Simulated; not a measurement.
# WS: single-point calculation (part 1 of 2)

System: WS (4 atoms in the cell).
Method: DFT PBE+U, scalar-relativistic, plane waves, PAW, Ueff = 4 eV on W d.

The structure was built on a prototype by a generator; it need not be a known phase. The run did not end well. It belongs to a series of runs on one base structure; here: large parallel starting moments. Figures and captions count atoms from 1; the log counts them from 0 in places.

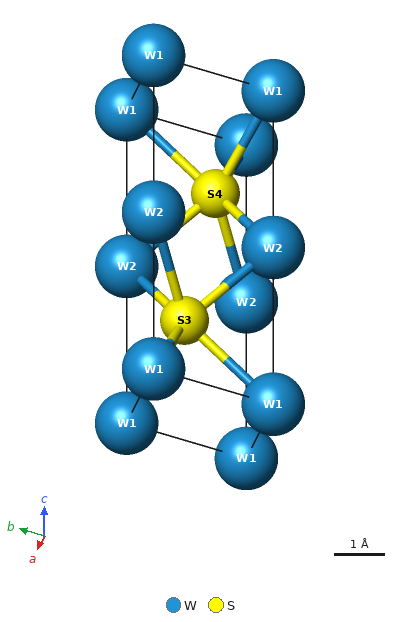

Figure 1. The structure as given in the input (ball-and-stick view of the cell of the calculation, seen at an oblique angle; atoms are numbered from 1 in the order of the input).

**The input**
```yaml
crystal:
  lattice:
    - [3.1510673563, 0.0, 0.0]
    - [-1.5755336781, 2.7289043796, 0.0]
    - [0.0, 0.0, 6.7594819029]
  atoms:
    - { symbol: W, position: [0.0, 0.0, 0.0], spin: 2.5 }
    - { symbol: W, position: [0.0, 0.0, 0.5], spin: 2.5 }
    - { symbol: S, position: [0.3333333333, 0.6666666667, 0.25] }
    - { symbol: S, position: [0.6666666667, 0.3333333333, 0.75] }
basis:
  ecutwfc: 420
kpoints:
  mp_grid: { grid: [12, 12, 8] }
hamiltonian:
  xc: pbe
  hubbard: { sites: [{ species: W, l: d, u_eff: 4.0 }] }
scf:
  occupations: { method: gaussian, width: 0.05 }
output:
  forces: true
  stress: true
  eigenvalues: true
  populations: true
magnetization:
  spin_polarized: true
```

Launch command:
```bash
dft run input.yaml --threads 1 --pin off --max-ram 2560MiB --backend cpu --events-out ev --progress --plain --runs-dir out
```

**Log**
```
W: projections on atomic orbitals take those of the free atom [Kr 4d10 4f14] 5s2 5p6 5d4 6s2, of charge +0.00 (hamiltonian.pseudopotentials.projection_atoms); the dataset's partial waves leave at most 6.5e-5 of an orbital's norm unspanned inside its sphere
S: projections on atomic orbitals take those of the free atom [Ne] 3s2 3p4, of charge +0.00 (hamiltonian.pseudopotentials.projection_atoms); the dataset's partial waves leave at most 1.6e-7 of an orbital's norm unspanned inside its sphere
Engine: dft, x86_64-unknown-linux-gnu
Pseudopotentials: kind: paw
Pseudopotential: W, paw, valence charge 14, recommended cutoff 420 eV (normal), W.paw
Pseudopotential: S, paw, valence charge 6, recommended cutoff 420 eV (normal), S.paw
Functional definition: PBE
  parameter kappa = 0.804
  parameter beta = 0.06672455060314922
  exchange = pbe_x(kappa = kappa, mu = beta*pi^2/3)
  correlation = pbe_c(beta = beta)
Crystal: 4 atoms, lattice volume = 58.125 Å³
Basis set: ecut = 420 eV, 1139 PW (Γ), exchange–correlation on 48×48×96 points (8 copies of the dense FFT grid, shifted against one another)
Bands: 27, of which v1, the nominal top of the filled ones, is band 20 counted from 1 (19 counted from 0)
Symmetry: 24 space group operations
Space group: P63/mmc (ITA 194), of the structure as read, at distance tolerance 3.9e-5 Å
Magnetic group: BNS 194.263 (UNI 1493), of the structure as read, at distance tolerance 3.9e-5 Å
k-points: 95 of 1152
Non-local potential: W, projectors of the file, l = 0: 3, l = 1: 2, l = 2: 2, l = 3: 1
Non-local potential: S, projectors of the file, l = 0: 2, l = 1: 2, l = 2: 2
PAW form: soft (Blöchl's): semilocal exchange-correlation on the pseudo side does not see the compensation charge
PAW one-centre angular grid: W, 590 points (default); XC on 64 Gauss nodes
PAW one-centre angular grid: S, 110 points (default); XC on 64 Gauss nodes
Initial density: superposition of atomic densities (chi_scale 0.1, normalization cell)
Starting moments: Σ|m| = 5 μB on 2 of 4 sites
Initial wavefunctions: pseudopotential atomic-orbital guess
Functional: x = pbe(κ = 0.804, μ = 0.2195149727645171), c = pbe(β = 0.06672455060314922)
iter 1 solved again at ethr=1.44e-3 eV; its pass at ethr=3.10e-3 eV (dr2=5.77e-1 eV) is discarded
SCF iter   1: F=—  HF=-22561.786262 eV  |F-HF|=—  |Δ(HF+E_count)|=         —  Δρ=6.03e-2 (↑6.03e-2 ↓5.34e-2)  dr2=5.79e-1  dr2_m=1.57e0  M=3.469 μB ∫|m|=3.615 μB  β_m=0.30  ethr=1.44e-3  ⟨swp⟩=1.0  Hψ=30252  notcnv=0
preconditioner: auto → Kerker (q_TF=auto, 2.564 Å⁻¹)  [metal: Δε(μ)=0.004 eV  Ē_g=9.472 eV  σ=0.050 eV  W_gap=0.04  n_scr=22 (ndim 8)  ℏωp=23.9 eV  f_vac=0.000  D(μ)=2.57/eV (n_scr^D=24)]
spin=Collinear: Kerker preconditioning applied to the charge; magnetization (m = ρ↑ − ρ↓) channel mixes plain (no charge-response kernel on spin).
SCF iter   2: F=—  HF=-22562.414175 eV  |F-HF|=—  |Δ(HF+E_count)|=   6.28e-1  Δρ=4.25e-2 (↑4.25e-2 ↓3.95e-2)  dr2=2.26e-1  dr2_m=8.15e-1  M=3.388 μB ∫|m|=3.543 μB  β_m=0.30  ethr=1.44e-3  ⟨swp⟩=1.5  Hψ=6242  notcnv=0  defer=1
SCF iter   3: F=—  HF=-22562.811725 eV  |F-HF|=—  |Δ(HF+E_count)|=   3.98e-1  Δρ=3.01e-2 (↑2.88e-2 ↓3.01e-2)  dr2=4.69e-2  dr2_m=4.45e-1  M=3.212 μB ∫|m|=3.400 μB  β_m=0.30  ethr=5.65e-4  ⟨swp⟩=2.7  Hψ=9211  notcnv=0  defer=229
SCF iter   4: F=—  HF=-22563.080914 eV  |F-HF|=—  |Δ(HF+E_count)|=   2.69e-1  Δρ=2.29e-2 (↑2.16e-2 ↓2.29e-2)  dr2=1.27e-2  dr2_m=2.62e-1  M=3.028 μB ∫|m|=3.224 μB  β_m=0.30  ethr=1.17e-4  ⟨swp⟩=2.5  Hψ=8338  notcnv=0  defer=260
SCF iter   5: F=—  HF=-22563.253762 eV  |F-HF|=—  |Δ(HF+E_count)|=   1.73e-1  Δρ=1.83e-2 (↑1.83e-2 ↓1.77e-2)  dr2=2.93e-3  dr2_m=1.71e-1  M=2.835 μB ∫|m|=3.034 μB  β_m=0.30  ethr=3.17e-5  ⟨swp⟩=2.1  Hψ=7973  notcnv=0  defer=260
SCF iter   6: F=—  HF=-22563.375336 eV  |F-HF|=—  |Δ(HF+E_count)|=   1.22e-1  Δρ=1.49e-2 (↑1.49e-2 ↓1.40e-2)  dr2=3.07e-3  dr2_m=1.10e-1  M=2.701 μB ∫|m|=2.886 μB  β_m=0.30  ethr=7.33e-6  ⟨swp⟩=2.1  Hψ=8741  notcnv=0  defer=254
SCF iter   7: F=—  HF=-22563.461737 eV  |F-HF|=—  |Δ(HF+E_count)|=   8.64e-2  Δρ=1.21e-2 (↑1.14e-2 ↓1.21e-2)  dr2=2.22e-3  dr2_m=7.35e-2  M=2.573 μB ∫|m|=2.747 μB  β_m=0.30  ethr=7.33e-6  ⟨swp⟩=2.1  Hψ=9757  notcnv=0  defer=244
SCF iter   8: F=—  HF=-22563.525893 eV  |F-HF|=—  |Δ(HF+E_count)|=   6.42e-2  Δρ=1.00e-2 (↑1.00e-2 ↓9.97e-3)  dr2=1.03e-4  dr2_m=5.33e-2  M=2.451 μB ∫|m|=2.612 μB  β_m=0.30  ethr=5.54e-6  ⟨swp⟩=2.2  Hψ=7201  notcnv=0  defer=242
SCF iter   9: F=—  HF=-22563.575837 eV  |F-HF|=—  |Δ(HF+E_count)|=   4.99e-2  Δρ=8.61e-3 (↑8.61e-3 ↓8.49e-3)  dr2=1.97e-4  dr2_m=3.88e-2  M=2.352 μB ∫|m|=2.498 μB  β_m=0.30  ethr=2.59e-7  ⟨swp⟩=3.1  Hψ=10127  notcnv=0  defer=241
SCF iter  10: F=—  HF=-22563.614222 eV  |F-HF|=—  |Δ(HF+E_count)|=   3.84e-2  Δρ=7.41e-3 (↑7.35e-3 ↓7.41e-3)  dr2=1.94e-4  dr2_m=2.89e-2  M=2.261 μB ∫|m|=2.397 μB  β_m=0.30  ethr=2.59e-7  ⟨swp⟩=2.9  Hψ=10004  notcnv=0  defer=241
Mixer restart at iter 10: flushing history
spin-set hold released at iteration 10 (site moments contracting): the magnetisation degrees of freedom join the quasi-Newton model from the next iteration; the mixer history was flushed
SCF iter  11: F=—  HF=-22563.643994 eV  |F-HF|=—  |Δ(HF+E_count)|=   2.98e-2  Δρ=6.29e-3 (↑6.29e-3 ↓6.22e-3)  dr2=3.91e-4  dr2_m=2.06e-2  M=2.199 μB ∫|m|=2.322 μB  β_m=0.40  ethr=2.59e-7  ⟨swp⟩=2.9  Hψ=9849  notcnv=0  defer=242
SCF iter  12: F=—  HF=-22563.715635 eV  |F-HF|=—  |Δ(HF+E_count)|=   7.16e-2  Δρ=3.50e-3 (↑3.49e-3 ↓3.50e-3)  dr2=4.30e-4  dr2_m=6.26e-3  M=1.949 μB ∫|m|=2.016 μB  β_m=0.82  ethr=2.59e-7  ⟨swp⟩=3.8  Hψ=13333  notcnv=0  defer=236
SCF iter  13: F=—  HF=-22563.757685 eV  |F-HF|=—  |Δ(HF+E_count)|=   4.20e-2  Δρ=1.29e-3 (↑1.29e-3 ↓1.12e-3)  dr2=2.04e-4  dr2_m=6.42e-4  M=1.576 μB ∫|m|=1.595 μB  β_m=0.91  ethr=2.59e-7  ⟨swp⟩=3.9  Hψ=15246  notcnv=0  defer=250
SCF iter  14: F=—  HF=-22563.762648 eV  |F-HF|=—  |Δ(HF+E_count)|=   4.96e-3  Δρ=6.93e-4 (↑6.93e-4 ↓5.97e-4)  dr2=1.77e-4  dr2_m=1.14e-4  M=1.467 μB ∫|m|=1.477 μB  β_m=0.96  ethr=2.59e-7  ⟨swp⟩=2.9  Hψ=10761  notcnv=0  defer=254
SCF iter  15: F=—  HF=-22563.763930 eV  |F-HF|=—  |Δ(HF+E_count)|=   1.28e-3  Δρ=4.19e-4 (↑4.19e-4 ↓2.30e-4)  dr2=5.42e-5  dr2_m=3.64e-5  M=1.420 μB ∫|m|=1.428 μB  β_m=0.98  ethr=2.59e-7  ⟨swp⟩=2.7  Hψ=9173  notcnv=0  defer=256
SCF iter  16: F=—  HF=-22563.764240 eV  |F-HF|=—  |Δ(HF+E_count)|=   3.10e-4  Δρ=4.10e-4 (↑4.10e-4 ↓1.52e-4)  dr2=6.95e-5  dr2_m=2.64e-5  M=1.397 μB ∫|m|=1.405 μB  β_m=0.99  ethr=1.36e-7  ⟨swp⟩=2.1  Hψ=8546  notcnv=0  defer=260
SCF iter  17: F=—  HF=-22563.764875 eV  |F-HF|=—  |Δ(HF+E_count)|=   6.35e-4  Δρ=2.93e-4 (↑2.93e-4 ↓1.92e-4)  dr2=2.05e-5  dr2_m=2.60e-5  M=1.349 μB ∫|m|=1.357 μB  β_m=0.99  ethr=1.36e-7  ⟨swp⟩=2.9  Hψ=9834  notcnv=0  defer=260
SCF iter  18: F=—  HF=-22563.765680 eV  |F-HF|=—  |Δ(HF+E_count)|=   8.05e-4  Δρ=6.12e-4 (↑6.12e-4 ↓3.72e-4)  dr2=6.45e-5  dr2_m=1.19e-4  M=1.266 μB ∫|m|=1.274 μB  β_m=1.00  ethr=5.12e-8  ⟨swp⟩=3.1  Hψ=10560  notcnv=0  defer=260  recentre
SCF iter  19: F=—  HF=-22563.765165 eV  |F-HF|=—  |Δ(HF+E_count)|=   5.15e-4  Δρ=3.78e-4 (↑3.78e-4 ↓2.08e-4)  dr2=3.09e-5  dr2_m=4.15e-5  M=1.315 μB ∫|m|=1.323 μB  β_m=0.77  ethr=5.12e-8  ⟨swp⟩=2.8  Hψ=9706  notcnv=0  defer=260
SCF iter  20: F=—  HF=-22563.764754 eV  |F-HF|=—  |Δ(HF+E_count)|=   4.11e-4  Δρ=2.71e-4 (↑2.71e-4 ↓1.96e-4)  dr2=6.74e-6  dr2_m=2.75e-5  M=1.367 μB ∫|m|=1.376 μB  β_m=0.96  ethr=5.12e-8  ⟨swp⟩=2.9  Hψ=9923  notcnv=0  defer=260
SCF iter  21: F=—  HF=-22563.764501 eV  |F-HF|=—  |Δ(HF+E_count)|=   2.53e-4  Δρ=3.01e-4 (↑3.01e-4 ↓2.28e-4)  dr2=7.43e-6  dr2_m=3.56e-5  M=1.393 μB ∫|m|=1.402 μB  β_m=0.98  ethr=1.69e-8  ⟨swp⟩=2.9  Hψ=10078  notcnv=0  defer=258
SCF iter  22: F=—  HF=-22563.764468 eV  |F-HF|=—  |Δ(HF+E_count)|=   3.24e-5  Δρ=3.03e-4 (↑3.03e-4 ↓2.23e-4)  dr2=8.16e-6  dr2_m=3.50e-5  M=1.396 μB ∫|m|=1.405 μB  β_m=0.41  ethr=1.69e-8  ⟨swp⟩=2.2  Hψ=7606  notcnv=0  defer=258
SCF iter  23: F=—  HF=-22563.764299 eV  |F-HF|=—  |Δ(HF+E_count)|=   1.69e-4  Δρ=3.41e-4 (↑3.41e-4 ↓2.47e-4)  dr2=1.17e-5  dr2_m=4.40e-5  M=1.409 μB ∫|m|=1.418 μB  β_m=0.28  ethr=1.69e-8  ⟨swp⟩=2.6  Hψ=9029  notcnv=0  defer=258
SCF iter  24: F=—  HF=-22563.764474 eV  |F-HF|=—  |Δ(HF+E_count)|=   1.75e-4  Δρ=3.01e-4 (↑3.01e-4 ↓2.21e-4)  dr2=8.65e-6  dr2_m=3.50e-5  M=1.395 μB ∫|m|=1.404 μB  β_m=0.32  ethr=1.69e-8  ⟨swp⟩=2.6  Hψ=9092  notcnv=0  defer=258
SCF iter  25: F=—  HF=-22563.764709 eV  |F-HF|=—  |Δ(HF+E_count)|=   2.35e-4  Δρ=2.77e-4 (↑2.77e-4 ↓2.02e-4)  dr2=8.11e-6  dr2_m=2.92e-5  M=1.372 μB ∫|m|=1.380 μB  β_m=0.13  ethr=1.69e-8  ⟨swp⟩=3.0  Hψ=9980  notcnv=0  defer=258
SCF iter  26: F=—  HF=-22563.764955 eV  |F-HF|=—  |Δ(HF+E_count)|=   2.46e-4  Δρ=2.65e-4 (↑2.65e-4 ↓2.30e-4)  dr2=2.77e-6  dr2_m=3.18e-5  M=1.345 μB ∫|m|=1.353 μB  β_m=0.41  ethr=1.69e-8  ⟨swp⟩=3.0  Hψ=10075  notcnv=0  defer=258
SCF iter  27: F=—  HF=-22563.766176 eV  |F-HF|=—  |Δ(HF+E_count)|=   1.22e-3  Δρ=7.70e-4 (↑7.70e-4 ↓5.66e-4)  dr2=6.27e-5  dr2_m=2.28e-4  M=1.237 μB ∫|m|=1.246 μB  β_m=0.59  ethr=6.94e-9  ⟨swp⟩=3.9  Hψ=13706  notcnv=0  defer=258  recentre
SCF iter  28: F=—  HF=-22563.764704 eV  |F-HF|=—  |Δ(HF+E_count)|=   1.47e-3  Δρ=2.76e-4 (↑2.76e-4 ↓2.01e-4)  dr2=8.06e-6  dr2_m=2.90e-5  M=1.373 μB ∫|m|=1.381 μB  β_m=0.79  ethr=6.94e-9  ⟨swp⟩=4.0  Hψ=14348  notcnv=0  defer=257
SCF iter  29: F=—  HF=-22563.764500 eV  |F-HF|=—  |Δ(HF+E_count)|=   2.04e-4  Δρ=3.01e-4 (↑3.01e-4 ↓2.21e-4)  dr2=9.00e-6  dr2_m=3.49e-5  M=1.393 μB ∫|m|=1.402 μB  β_m=0.90  ethr=6.94e-9  ⟨swp⟩=3.1  Hψ=10676  notcnv=0  defer=255
SCF iter  30: F=—  HF=-22563.764025 eV  |F-HF|=—  |Δ(HF+E_count)|=   4.75e-4  Δρ=4.30e-4 (↑4.30e-4 ↓3.09e-4)  dr2=2.25e-5  dr2_m=6.95e-5  M=1.427 μB ∫|m|=1.436 μB  β_m=0.95  ethr=6.94e-9  ⟨swp⟩=3.5  Hψ=11797  notcnv=0  defer=256
SCF iter  31: F=—  HF=-22563.763979 eV  |F-HF|=—  |Δ(HF+E_count)|=   4.56e-5  Δρ=4.46e-4 (↑4.46e-4 ↓3.18e-4)  dr2=2.49e-5  dr2_m=7.40e-5  M=1.429 μB ∫|m|=1.438 μB  β_m=0.97  ethr=6.94e-9  ⟨swp⟩=2.1  Hψ=7719  notcnv=0  defer=256
SCF iter  32: F=—  HF=-22563.763674 eV  |F-HF|=—  |Δ(HF+E_count)|=   3.05e-4  Δρ=5.53e-4 (↑5.53e-4 ↓3.78e-4)  dr2=4.58e-5  dr2_m=1.09e-4  M=1.443 μB ∫|m|=1.453 μB  β_m=0.43  ethr=6.94e-9  ⟨swp⟩=3.0  Hψ=10085  notcnv=0  defer=256
SCF iter  33: F=—  HF=-22563.763296 eV  |F-HF|=—  |Δ(HF+E_count)|=   3.79e-4  Δρ=6.92e-4 (↑6.92e-4 ↓4.50e-4)  dr2=8.64e-5  dr2_m=1.60e-4  M=1.457 μB ∫|m|=1.466 μB  β_m=0.99  ethr=6.94e-9  ⟨swp⟩=3.0  Hψ=10198  notcnv=0  defer=256
SCF iter  34: F=—  HF=-22563.763244 eV  |F-HF|=—  |Δ(HF+E_count)|=   5.13e-5  Δρ=7.12e-4 (↑7.12e-4 ↓4.59e-4)  dr2=9.51e-5  dr2_m=1.68e-4  M=1.458 μB ∫|m|=1.467 μB  β_m=0.05  ethr=6.94e-9  ⟨swp⟩=2.1  Hψ=7345  notcnv=0  defer=256
SCF iter  35: F=—  HF=-22563.763288 eV  |F-HF|=—  |Δ(HF+E_count)|=   4.33e-5  Δρ=7.11e-4 (↑7.11e-4 ↓4.61e-4)  dr2=1.21e-4  dr2_m=1.62e-4  M=1.449 μB ∫|m|=1.458 μB  β_m=0.06  ethr=6.94e-9  ⟨swp⟩=3.1  Hψ=10142  notcnv=0  defer=256
SCF iter  36: F=—  HF=-22563.763872 eV  |F-HF|=—  |Δ(HF+E_count)|=   5.85e-4  Δρ=5.03e-4 (↑5.03e-4 ↓3.43e-4)  dr2=5.85e-5  dr2_m=8.57e-5  M=1.428 μB ∫|m|=1.437 μB  β_m=0.22  ethr=6.94e-9  ⟨swp⟩=3.1  Hψ=11356  notcnv=0  defer=256
SCF iter  37: F=—  HF=-22563.764377 eV  |F-HF|=—  |Δ(HF+E_count)|=   5.05e-4  Δρ=3.33e-4 (↑3.33e-4 ↓3.33e-4)  dr2=3.94e-5  dr2_m=4.87e-5  M=1.392 μB ∫|m|=1.398 μB  β_m=0.36  ethr=6.94e-9  ⟨swp⟩=3.8  Hψ=12704  notcnv=0  defer=255
SCF iter  38: F=—  HF=-22563.764695 eV  |F-HF|=—  |Δ(HF+E_count)|=   3.18e-4  Δρ=2.86e-4 (↑2.86e-4 ↓1.85e-4)  dr2=1.85e-5  dr2_m=2.68e-5  M=1.372 μB ∫|m|=1.380 μB  β_m=0.47  ethr=6.94e-9  ⟨swp⟩=3.2  Hψ=11010  notcnv=0  defer=255
SCF iter  39: F=—  HF=-22563.765247 eV  |F-HF|=—  |Δ(HF+E_count)|=   5.52e-4  Δρ=4.12e-4 (↑4.12e-4 ↓2.83e-4)  dr2=3.15e-5  dr2_m=5.97e-5  M=1.310 μB ∫|m|=1.318 μB  β_m=0.84  ethr=6.94e-9  ⟨swp⟩=3.8  Hψ=12994  notcnv=0  defer=255
SCF iter  40: F=—  HF=-22563.765071 eV  |F-HF|=—  |Δ(HF+E_count)|=   1.76e-4  Δρ=3.30e-4 (↑3.30e-4 ↓2.15e-4)  dr2=2.00e-5  dr2_m=3.66e-5  M=1.331 μB ∫|m|=1.339 μB  β_m=0.72  ethr=6.94e-9  ⟨swp⟩=2.9  Hψ=10116  notcnv=0  defer=255
SCF iter  41: F=—  HF=-22563.765757 eV  |F-HF|=—  |Δ(HF+E_count)|=   6.85e-4  Δρ=6.16e-4 (↑6.16e-4 ↓4.05e-4)  dr2=6.18e-5  dr2_m=1.30e-4  M=1.267 μB ∫|m|=1.276 μB  β_m=0.92  ethr=6.94e-9  ⟨swp⟩=3.8  Hψ=12591  notcnv=0  defer=255  recentre
SCF iter  42: F=—  HF=-22563.765193 eV  |F-HF|=—  |Δ(HF+E_count)|=   5.64e-4  Δρ=3.72e-4 (↑3.72e-4 ↓2.42e-4)  dr2=2.41e-5  dr2_m=4.66e-5  M=1.318 μB ∫|m|=1.326 μB  β_m=0.37  ethr=6.94e-9  ⟨swp⟩=3.2  Hψ=11476  notcnv=0  defer=255
SCF iter  43: F=—  HF=-22563.764988 eV  |F-HF|=—  |Δ(HF+E_count)|=   2.04e-4  Δρ=3.01e-4 (↑3.01e-4 ↓2.08e-4)  dr2=1.19e-5  dr2_m=3.26e-5  M=1.342 μB ∫|m|=1.350 μB  β_m=0.29  ethr=6.94e-9  ⟨swp⟩=3.0  Hψ=10061  notcnv=0  defer=255
```

Timing: the PBE+U single point behind this (4 atoms in its input) was stopped at its time limit after 5.3 min of wall time on one thread of Intel Xeon 6975P-C (Granite Rapids), with a peak memory of 2 GiB. The host was shared, and the program was a development build.
